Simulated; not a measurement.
# Alloy of ZnO and MgO (30 of 48 Zn sites exchanged), 96 atoms, part 2 of 2

unnamed code, PAW. The steps go on from the part before.

### 3 Single point with HSE06

Contents of in.yaml:

```yaml
crystal:
  lattice:
    - [9.791239, 0.000000, 0.000000]
    - [0.000000, 11.305904, 0.000000]
    - [0.000000, 0.000000, 10.269944]
  atoms:
    - { symbol: Zn, position: [0.167062, 0.083687, 0.246197] }
    - { symbol: Zn, position: [0.165353, 0.082463, 0.745491] }
    - { symbol: Zn, position: [0.499679, 0.084589, 0.249245] }
    - { symbol: Zn, position: [0.332322, 0.333077, 0.249243] }
    - { symbol: Zn, position: [0.997984, 0.832175, 0.249352] }
    - { symbol: Zn, position: [0.833109, 0.083607, 0.748499] }
    - { symbol: Zn, position: [0.666453, 0.332749, 0.250425] }
    - { symbol: Zn, position: [0.498259, 0.585198, 0.249300] }
    - { symbol: Zn, position: [0.834281, 0.582872, 0.748137] }
    - { symbol: Zn, position: [0.999963, 0.166523, 0.997962] }
    - { symbol: Zn, position: [0.332798, 0.165586, 0.496707] }
    - { symbol: Zn, position: [0.334430, 0.167207, 0.995432] }
    - { symbol: Zn, position: [0.331388, 0.668126, 0.500598] }
    - { symbol: Zn, position: [0.165356, 0.917051, 0.998228] }
    - { symbol: Zn, position: [0.831273, 0.415083, 0.998673] }
    - { symbol: Zn, position: [0.668912, 0.667901, 0.496818] }
    - { symbol: Zn, position: [0.663282, 0.665900, 0.995743] }
    - { symbol: Zn, position: [0.499289, 0.918672, 0.999143] }
    - { symbol: Mg, position: [0.001207, 0.332555, 0.247011] }
    - { symbol: Mg, position: [0.999206, 0.333017, 0.749061] }
    - { symbol: Mg, position: [0.499802, 0.081245, 0.745289] }
    - { symbol: Mg, position: [0.333320, 0.332005, 0.746056] }
    - { symbol: Mg, position: [0.169393, 0.584151, 0.249296] }
    - { symbol: Mg, position: [0.165956, 0.582316, 0.747493] }
    - { symbol: Mg, position: [0.000465, 0.835507, 0.746586] }
    - { symbol: Mg, position: [0.834304, 0.082009, 0.246865] }
    - { symbol: Mg, position: [0.667813, 0.334601, 0.746205] }
    - { symbol: Mg, position: [0.501653, 0.582332, 0.743606] }
    - { symbol: Mg, position: [0.333099, 0.833091, 0.245768] }
    - { symbol: Mg, position: [0.333331, 0.835926, 0.747685] }
    - { symbol: Mg, position: [0.830463, 0.583727, 0.244336] }
    - { symbol: Mg, position: [0.666174, 0.832466, 0.245798] }
    - { symbol: Mg, position: [0.666166, 0.833486, 0.747835] }
    - { symbol: Mg, position: [0.999851, 0.167006, 0.495951] }
    - { symbol: Mg, position: [0.166161, 0.415785, 0.498257] }
    - { symbol: Mg, position: [0.168515, 0.415421, 0.998666] }
    - { symbol: Mg, position: [0.998398, 0.667399, 0.497491] }
    - { symbol: Mg, position: [0.002053, 0.666965, 0.997719] }
    - { symbol: Mg, position: [0.667839, 0.166320, 0.496601] }
    - { symbol: Mg, position: [0.666305, 0.167859, 0.998012] }
    - { symbol: Mg, position: [0.500127, 0.416462, 0.495482] }
    - { symbol: Mg, position: [0.501923, 0.416984, 0.999316] }
    - { symbol: Mg, position: [0.335233, 0.666747, 0.995568] }
    - { symbol: Mg, position: [0.167312, 0.917459, 0.494627] }
    - { symbol: Mg, position: [0.833474, 0.418748, 0.495816] }
    - { symbol: Mg, position: [0.499122, 0.914076, 0.496099] }
    - { symbol: Mg, position: [0.832778, 0.917939, 0.497293] }
    - { symbol: Mg, position: [0.835747, 0.915910, 0.997691] }
    - { symbol: O, position: [0.000026, 0.166416, 0.191634] }
    - { symbol: O, position: [0.999073, 0.167036, 0.689100] }
    - { symbol: O, position: [0.333788, 0.167088, 0.189281] }
    - { symbol: O, position: [0.333100, 0.165394, 0.690453] }
    - { symbol: O, position: [0.166775, 0.417607, 0.191717] }
    - { symbol: O, position: [0.166132, 0.415635, 0.691604] }
    - { symbol: O, position: [0.000536, 0.665341, 0.191284] }
    - { symbol: O, position: [0.000488, 0.667835, 0.691035] }
    - { symbol: O, position: [0.667149, 0.166496, 0.191141] }
    - { symbol: O, position: [0.666211, 0.167121, 0.690385] }
    - { symbol: O, position: [0.499864, 0.417138, 0.192965] }
    - { symbol: O, position: [0.499847, 0.415628, 0.688713] }
    - { symbol: O, position: [0.333342, 0.667355, 0.188089] }
    - { symbol: O, position: [0.333087, 0.667746, 0.694813] }
    - { symbol: O, position: [0.165261, 0.916121, 0.192082] }
    - { symbol: O, position: [0.166929, 0.916570, 0.687326] }
    - { symbol: O, position: [0.833414, 0.415851, 0.192732] }
    - { symbol: O, position: [0.834476, 0.416956, 0.688783] }
    - { symbol: O, position: [0.664318, 0.666632, 0.189226] }
    - { symbol: O, position: [0.668291, 0.667057, 0.690483] }
    - { symbol: O, position: [0.499752, 0.917631, 0.192849] }
    - { symbol: O, position: [0.500379, 0.915396, 0.688383] }
    - { symbol: O, position: [0.832566, 0.915780, 0.190265] }
    - { symbol: O, position: [0.832532, 0.916889, 0.690891] }
    - { symbol: O, position: [0.166351, 0.083788, 0.439320] }
    - { symbol: O, position: [0.166652, 0.083594, 0.939793] }
    - { symbol: O, position: [0.999560, 0.333913, 0.440267] }
    - { symbol: O, position: [0.000326, 0.333622, 0.942175] }
    - { symbol: O, position: [0.500555, 0.082130, 0.442951] }
    - { symbol: O, position: [0.501025, 0.083838, 0.938252] }
    - { symbol: O, position: [0.333005, 0.333026, 0.442523] }
    - { symbol: O, position: [0.335316, 0.334030, 0.939299] }
    - { symbol: O, position: [0.165685, 0.582982, 0.442545] }
    - { symbol: O, position: [0.167752, 0.582370, 0.941218] }
    - { symbol: O, position: [0.999454, 0.834114, 0.443449] }
    - { symbol: O, position: [0.000585, 0.832735, 0.938795] }
    - { symbol: O, position: [0.833658, 0.083442, 0.438819] }
    - { symbol: O, position: [0.832762, 0.083038, 0.943209] }
    - { symbol: O, position: [0.667277, 0.333383, 0.443684] }
    - { symbol: O, position: [0.666070, 0.333128, 0.938964] }
    - { symbol: O, position: [0.499205, 0.584626, 0.443426] }
    - { symbol: O, position: [0.499389, 0.581871, 0.936755] }
    - { symbol: O, position: [0.332431, 0.833005, 0.438613] }
    - { symbol: O, position: [0.333184, 0.834375, 0.941238] }
    - { symbol: O, position: [0.833612, 0.584122, 0.436942] }
    - { symbol: O, position: [0.833601, 0.583303, 0.943197] }
    - { symbol: O, position: [0.667169, 0.834224, 0.438934] }
    - { symbol: O, position: [0.666807, 0.834120, 0.941323] }
  symmetry: { detect: false }
kpoints:
  mp_grid: { grid: [1, 1, 1], shift: [0.25, 0.25, 0.25] }
hamiltonian:
  xc: hse06
scf:
  occupations: { method: fermi_dirac, width: 0.01 }
output:
  forces: true
  eigenvalues: true
  populations: true
  eigenstates: { kpoints: [[0.25, 0.25, 0.25]], e_range: [-6.0, 6.0], localisation: true }
```

The run is started by

```
$ dft run in.yaml --threads 4 --pin off --max-ram 61750MiB --runs-dir r --events-out ev --progress --plain --backend cuda --devices 0, --max-vram 37GiB
```

Standard output:

```text
Pseudopotentials: kind: paw
Functional definition: HSE06
  parameter a = 0.25
  parameter omega = 0.11/bohr
  exchange = pbe_x - a*pbe_x_sr(omega) + a*exact_x_sr(omega)
  correlation = pbe_c
Crystal: 96 atoms, lattice volume = 1136.871 Å³
Basis set: ecut = 420 eV, 22259 PW (Γ), exchange–correlation on 144×160×144 points (8 copies of the dense FFT grid, shifted against one another)
Bands: 498, of which v1, the nominal top of the filled ones, is band 402 counted from 1 (401 counted from 0)
Symmetry: 1 space group operations
k-points: 1
Non-local potential: Zn, projectors of the file, l = 0: 2, l = 1: 2, l = 2: 3, l = 3: 1
Non-local potential: Mg, projectors of the file, l = 0: 3, l = 1: 2, l = 2: 1
Non-local potential: O, projectors of the file, l = 0: 2, l = 1: 2, l = 2: 1
PAW form: soft (Blöchl's): semilocal exchange-correlation on the pseudo side does not see the compensation charge
PAW frozen core: Zn, regenerated for the run's functional, and the local potential with it (the file was generated under x = pbe(κ = 0.804, μ = 0.2195149727645171), c = pbe(β = 0.06672455060314922))
PAW frozen core: Mg, regenerated for the run's functional, and the local potential with it (the file was generated under x = pbe(κ = 0.804, μ = 0.2195149727645171), c = pbe(β = 0.06672455060314922))
PAW frozen core: O, regenerated for the run's functional, and the local potential with it (the file was generated under x = pbe(κ = 0.804, μ = 0.2195149727645171), c = pbe(β = 0.06672455060314922))
PAW one-centre angular grid: Zn, 590 points (default); XC on 64 Gauss nodes
PAW one-centre angular grid: Mg, 110 points (default); XC on 96 Gauss nodes
PAW one-centre angular grid: O, 110 points (default); XC on 96 Gauss nodes
Initial density: superposition of atomic densities (neutral atoms: chi_scale 0, normalization atom), corrected by the library's trained network
Initial wavefunctions: pseudopotential atomic-orbital guess
Functional: x = pbe(κ = 0.804, μ = 0.2195149727645171), c = pbe(β = 0.06672455060314922), warm-up for x = pbe(κ = 0.804, μ = 0.2195149727645171) + 0.25 (exact − pbe) at short range (hse, ω = 0.20786987370883472 Å⁻¹), c = pbe(β = 0.06672455060314922); HSE06 as pw.x's `hse` composes it (authors' and Libxc's form: `xc: wpbeh`)
SCF iter   1: F=—  HF=-144783.500896 eV  |F-HF|=—  |Δ(HF+E_count)|=         —  Δρ=2.11e-3  dr2=5.31e-2  ethr=1.77e-3  ⟨swp⟩=11.0  Hψ=2343  notcnv=0
preconditioner: auto → none  [insulator: Δε(μ)=3.073 eV  Ē_g=13.477 eV  σ=0.010 eV  W_gap=1.00  n_scr=328 (ndim 8)  ℏωp=26.2 eV  f_vac=0.036  D(μ)=0.00/eV (n_scr^D=0)]
SCF iter   2: F=—  HF=-144783.500250 eV  |F-HF|=—  |Δ(HF+E_count)|=   6.45e-4  Δρ=1.89e-3  dr2=3.32e-2  ethr=6.60e-6  ⟨swp⟩=10.0  Hψ=1886  notcnv=0  defer=7
iter 3 solved again at ethr=1.13e-7 eV; its pass at ethr=4.13e-6 eV (dr2=9.07e-4 eV) is discarded
SCF iter   3: F=-144783.489850 eV  HF=-144783.490090 eV  |F-HF|=2.40e-4  |Δ(HF+E_count)|=   1.02e-2  Δρ=4.10e-4  dr2=9.14e-4  ethr=1.13e-7  ⟨swp⟩=6.0  Hψ=2400  notcnv=0  defer=6
SCF 1 stopped early in 3 iterations: F = -144783.489850 eV  dr2 = 9.14e-4
Initial density: handed on by an earlier stage of this run
Initial wavefunctions: those handed on with the density
Functional: x = pbe(κ = 0.804, μ = 0.2195149727645171) + 0.25 (exact − pbe) at short range (hse, ω = 0.20786987370883472 Å⁻¹), c = pbe(β = 0.06672455060314922); HSE06 as pw.x's `hse` composes it (authors' and Libxc's form: `xc: wpbeh`)
Exchange kernel: α = 0.2500, screened, ω = 0.2079 Å⁻¹, Wigner–Seitz truncation, v(0) = 923.5107 eV·Å³, q-mesh 1×1×1, nearest image of the exchange supercell L = 9.79 Å, pair-density grid 48×60×50, without the augmentation charges, whose exchange is taken in its separable form (sized by the pseudopotential files, 72×80×72 at the most), smooth part of the exchange summed in real space on grids 70×78 [...]
Frozen-core exchange: fock
SCF iter   1: F=—  HF=-144786.404894 eV  |F-HF|=—  |Δ(HF+E_count)|=         —  Δρ=1.72e-2  dr2=1.91e0  ethr=1.14e-6  ⟨swp⟩=11.0  Hψ=2446  notcnv=0
preconditioner: auto → none  [insulator: Δε(μ)=4.802 eV  Ē_g=16.135 eV  σ=0.010 eV  W_gap=1.00  n_scr=328 (ndim 8)  ℏωp=26.2 eV  f_vac=0.036  D(μ)=0.00/eV (n_scr^D=0)]
SCF iter   2: F=—  HF=-144785.806776 eV  |F-HF|=—  |Δ(HF+E_count)|=   5.98e-1  Δρ=4.23e-3  dr2=1.27e-1  ethr=1.14e-6  ⟨swp⟩=6.0  Hψ=2048  notcnv=0
SCF iter   3: F=—  HF=-144786.047271 eV  |F-HF|=—  |Δ(HF+E_count)|=   2.40e-1  Δρ=4.13e-3  dr2=9.80e-2  ethr=1.14e-6  ⟨swp⟩=6.0  Hψ=1878  notcnv=0
SCF iter   4: F=—  HF=-144786.027796 eV  |F-HF|=—  |Δ(HF+E_count)|=   1.95e-2  Δρ=1.50e-3  dr2=1.70e-2  ethr=1.14e-6  ⟨swp⟩=4.0  Hψ=1507  notcnv=0
SCF iter   5: F=—  HF=-144786.026255 eV  |F-HF|=—  |Δ(HF+E_count)|=   1.54e-3  Δρ=2.80e-4  dr2=2.04e-3  ethr=1.14e-6  ⟨swp⟩=3.0  Hψ=1152  notcnv=0
SCF iter   6: F=—  HF=-144786.040312 eV  |F-HF|=—  |Δ(HF+E_count)|=   1.41e-2  Δρ=5.92e-4  dr2=2.18e-3  ethr=8.90e-8  ⟨swp⟩=7.0  Hψ=1626  notcnv=0
SCF iter   7: F=-144786.039191 eV  HF=-144786.039205 eV  |F-HF|=1.41e-5  |Δ(HF+E_count)|=   1.11e-3  Δρ=6.08e-5  dr2=5.00e-5  ethr=8.90e-8  ⟨swp⟩=4.0  Hψ=1402  notcnv=0
SCF 2 stopped early in 7 iterations: F = -144786.039191 eV  dr2 = 5.00e-5
  Residual-converged pass: ⟨swp⟩=4.0  Hψ=1369  notcnv=0  max |occ|·‖R‖ = 5.0e-6 eV (tolerance 6.7e-6 eV)  dr2=5.00e-5  dr2_onsite=4.43e-6  max |Δocc| = 0.0e0
[... from here the SCF cycle lines were not kept, up to the last twenty ...]
hybrid outer 1: dexx = +3.374e-1 eV, tail = 1.21e-3 eV
SCF iter   1: F=—  HF=-144786.026822 eV  |F-HF|=—  |Δ(HF+E_count)|=         —  Δρ=7.13e-5  dr2=5.50e-5  ethr=7.51e-7  ⟨swp⟩=12.0  Hψ=1156  notcnv=0
preconditioner: auto → none  [insulator: Δε(μ)=4.735 eV  Ē_g=15.975 eV  σ=0.010 eV  W_gap=1.00  n_scr=328 (ndim 8)  ℏωp=26.2 eV  f_vac=0.049  D(μ)=0.00/eV (n_scr^D=0)]
SCF iter   2: F=—  HF=-144786.026837 eV  |F-HF|=—  |Δ(HF+E_count)|=   1.47e-5  Δρ=2.32e-5  dr2=4.36e-6  ethr=5.94e-9  ⟨swp⟩=4.0  Hψ=1496  notcnv=0
SCF iter   3: F=—  HF=-144786.026849 eV  |F-HF|=—  |Δ(HF+E_count)|=   1.25e-5  Δρ=1.32e-5  dr2=1.14e-6  ethr=3.80e-10  ⟨swp⟩=7.0  Hψ=1471  notcnv=0  defer=4
SCF iter   4: F=—  HF=-144786.026849 eV  |F-HF|=—  |Δ(HF+E_count)|=   9.43e-9  Δρ=5.09e-6  dr2=1.44e-7  ethr=1.32e-10  ⟨swp⟩=5.0  Hψ=1242  notcnv=0
SCF iter   5: F=—  HF=-144786.026850 eV  |F-HF|=—  |Δ(HF+E_count)|=   4.46e-7  Δρ=4.14e-6  dr2=1.64e-7  ethr=1.20e-11  ⟨swp⟩=7.0  Hψ=1367  notcnv=0  defer=13
SCF iter   6: F=-144786.026850 eV  HF=-144786.026850 eV  |F-HF|=4.19e-9  |Δ(HF+E_count)|=   2.29e-8  Δρ=6.36e-7  dr2=4.23e-9  ethr=1.20e-11  ⟨swp⟩=7.0  Hψ=1128  notcnv=0  defer=7
SCF 3 converged in 6 iterations: F = -144786.026850 eV  dr2 = 4.23e-9
  Residual-converged pass: ⟨swp⟩=3.0  Hψ=967  notcnv=0  max |occ|·‖R‖ = 2.3e-6 eV (tolerance 3.1e-6 eV)  dr2=4.42e-9  dr2_onsite=2.87e-9  max |Δocc| = 0.0e0
hybrid outer 2: dexx = +1.363e-5 eV, tail = 1.97e-7 eV, Δε = 3.27e-3 eV (about 6.63e-5 eV left of the loop's levels), ΔF = 5.07e-3 eV/Å (tail 7.65e-4)
NSCF: frozen V_eff on 1 k-points
hybrid SCF converged: 2 outer / 13 inner (+3 warm-up), last move |dexx| = 1.36e-5 eV, tail = 1.97e-7 eV
Stability not checked: this state was not tested for a lower state beside it, because the functional holds exact exchange (a hybrid, or Hartree-Fock), whose exchange loop this test does not read (fock_operator; see scf.lower_state_search)
Free energy (F): -144786.026848 eV
Harris-Foulkes:  -144786.026848 eV  (|F-HF|=4.19e-9)
Internal energy: -144786.026848 eV  (E = F + TS)
E sigma→0 (E₀):  -144786.026848 eV
Fermi energy:    6.998209 eV
--- Per-component energies (eV) ---
  E_band       = -11525.227358
  E_kinetic    = 13186.666757
  E_local      = -92663.136762  (includes V_loc(G=0)·N_el)
  E_nonlocal   = 16310.485192
  E_hartree    = 35190.329761
  E_xc         = -5537.904948
  E_vxc        = -5288.323087  (∫ρ·V_xc dr)
  E_exx        = -3245.905226  (= α·E_x^exact, valence–valence)
  E_paw        = -47516.316842  (= ΣΔE_a)
  E_vpaw       = -6959.878501  (= ΣTr[D̂ρ^β])
  E_aug_tail   = 0.110820  (compensation charges beyond the density's cutoff)
  E_ewald      = -60519.561474
  E_core_change = 9.205894  (= ΣΔE_core)
  E_smearing   = -0.000000  (= −TS)
  E_closure    = -0.000020  (closes the sum)
  Σ components = -144786.026848   (vs F -144786.026848, Δ=2.91e-11)
--- Forces (eV/Å), atoms counted from 1 ---
  atom   1  Zn     0.00395885    -0.01038571     0.00083213
  atom   2  Zn     0.01084746     0.01993200     0.01017010
[... 46 atoms left out ...]
  atom  49  O     -0.11090188     0.06894163     0.07447403
  atom  50  O      0.00141726     0.12724846    -0.07606615
[... 16 atoms left out ...]
  atom  67  O      0.12051749     0.07102971     0.09441136
  atom  68  O     -0.12119783     0.06266008     0.07847143
  atom  69  O     -0.00563647    -0.14248803     0.06621944
[... 3 atoms left out ...]
  atom  73  O     -0.11618548    -0.07104984     0.08571908
[... 2 atoms left out ...]
  atom  76  O      0.10442087     0.05020587    -0.09133545
[... 2 atoms left out ...]
  atom  79  O      0.00123512     0.13368994     0.06470172
[... 17 atoms left out ...]
  max |Σ_I F_I| component: 4.64e-4 eV/Å
--- Band table (eV) ---
  k-point 0: bands = [... 390 lower levels ..., "4.2039", "4.2164", "4.2513", "4.2753", "4.2973", "4.3406", "4.3690", "4.4082", "4.4594", "4.5614", "4.6079", "4.6298", "9.3655", "10.4069", "10.6886", "10.8382", "11.3484", "11.5701", "11.6917", "11.9718", "12.1314", "12.3533", "12.4712", "12.5983", ... 84 higher levels ...]
--- Löwdin populations: 96 sites ---
  site symbol       q [e]
     0     Zn     10.5336
     1     Zn     10.5380
[... 94 atoms left out ...]
  spilling = 0.008652 (of n_electrons = 804.000000)
```

It took 90 s on 1 × NVIDIA H100 80GB HBM3 with 4 threads of AMD EPYC 7R13, shared host; peak host memory 3.8 GiB.

At the single k point (¼, ¼, ¼) the filled levels end at 4.630 eV and the empty ones begin at 9.366 eV, a spacing of 4.74 eV. This point lies off Γ, so the spacing can exceed the gap by much.

The states next to the gap (eigenstates.tsv), from the top filled level:

| level (eV) | spin | filling | atoms sharing it | main element | its share | largest atom |
| --- | --- | --- | --- | --- | --- | --- |
| -0.29 | both | 2.00 | 35.4 | O | 0.77 | – |
| -0.26 | both | 2.00 | 43.5 | O | 0.78 | – |
| -0.22 | both | 2.00 | 40.3 | O | 0.78 | – |
| -0.17 | both | 2.00 | 32.3 | O | 0.78 | – |
| -0.07 | both | 2.00 | 30.8 | O | 0.77 | – |
| -0.02 | both | 2.00 | 30.8 | O | 0.77 | – |
| 0.00 | both | 2.00 | 29.4 | O | 0.78 | – |
| 4.74 | both | 0.00 | 89.0 | O | 0.52 | – |

The largest force by HSE06 is 0.17 eV/Å, on O67: the geometry is not this level's minimum.

### 4 What came out

This closing draws on all 2 parts. Changes of volume or cell count from the first structure of part 1.

| level | time | top filled to lowest empty (eV) |
| --- | --- | --- |
| PBEsol, relaxation | 38 s (GPU) | 2.94 |
| HSE06 | 90 s (GPU) | 4.74 |

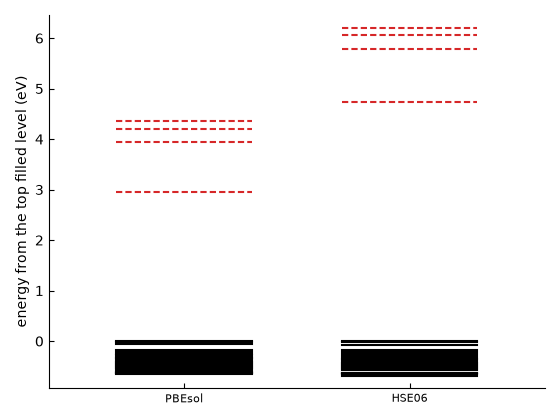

Levels near the gap by PBEsol, HSE06: filled black, empty red and dashed.

```
     quantity                                                                        value
   relaxation                                             8 recorded steps, 0.82 eV gained
largest shift                                                                 0.09 Å (Zn8)
 relaxed cell  a = 9.791 Å, b = 11.306 Å, c = 10.270 Å, α = 90.00°, β = 90.00°, γ = 90.00°
   mean bonds                                                     Mg–O 1.974, O–Zn 1.979 Å
```

**In words.** Relaxation gains 0.82 eV, with shifts up to 0.09 Å (Zn8), while the volume changes by +0.1 %. Part of this undoes the random shake of the start. The mean lengths differ by only 0.01 Å, over all coordinations together. At the same k points, PBEsol gives a spacing 1.79 eV smaller than the 4.74 eV of HSE06. With one k point the spacing samples only the states that fold onto it, so it can exceed the gap over the zone.
